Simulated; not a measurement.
# Which axis? Three views of InBi

InBi in the orthorhombic space group Cmcm; a = 6.097 Å, b = 6.679 Å and c = 5.519 Å. This is the relaxed structure, by LDA.

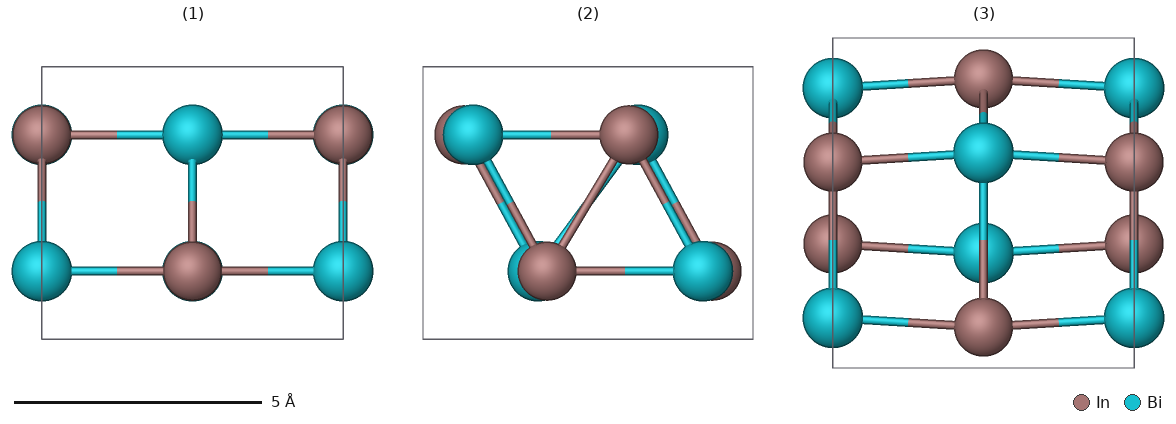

## Read from the plot

1. Panel (1) looks down which axis?
2. Panel (2) looks down which axis?
3. Panel (3) looks down which axis?

## Answers

1. Down b: its outline is spanned by a and c (6.10 by 5.52 Å), which the scale bar confirms.
2. Down a: its outline is spanned by b and c (6.68 by 5.52 Å), which the scale bar confirms.
3. Down c: its outline is spanned by a and b (6.10 by 6.68 Å), which the scale bar confirms.

Atoms that lie behind one another merge in such a view: the 12 balls drawn show at 8 places down a, 6 places down b and 12 places down c.

This arrangement was built for the calculation; it isn't taken from a measured crystal.

The run (cell relaxation, LDA, InBi, 4 atoms, k-mesh 8×8×8, cutoff 420 eV) took 28 s on 4 threads of Arm Neoverse V2, shared host.
